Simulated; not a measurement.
# Gap against strain: armchair MoS2 nanoribbon (N = 7, bare edges)

**Method.** Plane waves with PAW datasets, PBE, Fermi-Dirac smearing of 0.05 eV, no spin-orbit coupling. The period is scaled from its relaxed value of 5.459 Å and the atoms relax, within the symmetry of the start, at each strain ε (in %); gaps, in eV, are read on a band path.

| period (Å) | energy (eV a cell) | place of the conduction minimum (Γ = 0, Z = 1) | ε | gap |
| --- | --- | --- | --- | --- |
| 5.240 | +0.288 | 0.00 | −4 | 0.439 |
| 5.349 | +0.071 | 0.00 | −2 | 0.449 |
| 5.459 | 0.000 | 0.00 | 0 | 0.4575 |
| 5.677 | +0.259 | 0.41 | 4 | 0.435 |
| 5.786 | +0.563 | 0.00 | 6 | 0.417 |

One run is withheld: period (Å) = 5.568, with ε = 2. Fit a straight line gap = a + b × ε to the 5 rows shown and predict it.

**Fit.** The means are 0.8 for ε and 0.4395 for gap. The sum of products of deviations is −0.17 and the sum of squares in ε is 68.8, so b = −0.17 / 68.8 = −0.002471 and a = 0.4395 − (−0.002471) × 0.8 = 0.4415. The residuals' standard deviation, with 3 degrees of freedom, is σ = 0.013.

**Prediction.** gap = 0.4415 + (−0.002471) × 2 = 0.4365. The run gave 0.448, so the prediction less the run is −0.011. The standard error of a prediction there, σ√(1 + 1/5 + (2 − 0.8)²/68.8), is 0.015, and the miss is 0.79 times that, for a point between the fitted rows. With so few rows σ is itself uncertain. The slope is only 1.6 times its own standard error, so the line says little more than the mean does.

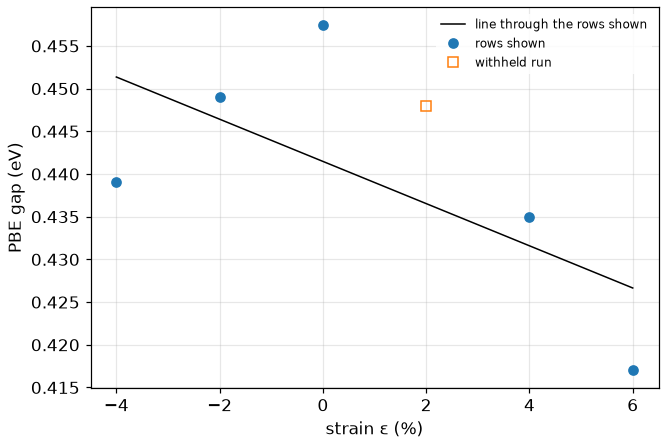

The fitted line, the rows shown and the withheld run.

The gap does not move one way: it turns somewhere between ε = -2 and 2 %, and the true extreme can lie between the rows, beyond the values shown. The conduction minimum changes its place within the series, which a single slope can't follow.

Caveats: Kohn-Sham gaps of a wire among periodic images, which in a check on one flat ribbon (7 Å apart) lowered the gap by 0.2 eV and flattened the slope; the slope b × 100 is a mean deformation potential of the gap, in eV per unit strain. Between neighbouring runs it lies between −0.9 and 0.5 eV, so a bend, a kink or scatter between runs makes one line a rough account. The unstrained row comes from a denser mesh than the others, which shifts its energy a little. Series of this kind are told only where this holds: a gap at every strain (compound wires with polar facets were set aside first). 88 of 101 did.

Wall times in the study that this comes from, which may hold more runs than are used here (MoS2, 21 atoms, cutoff 420 eV), all on 4 threads of Arm Neoverse V1, shared host:

| run | level | k-mesh | runs | wall time |
| --- | --- | --- | --- | --- |
| cell relaxation | PBE, spin-polarised | 1×1×15 | 1 | 8.9 min |
| SCF, bands and DOS | PBE | 1×1×15 | 1 | 4.1 min |
| relaxation of atoms and bands | PBE, spin-polarised | 1×1×12 | 2 | 11 min each |
| relaxation of atoms and bands | PBE, spin-polarised | 1×1×11 | 3 | 11 to 13 min each |
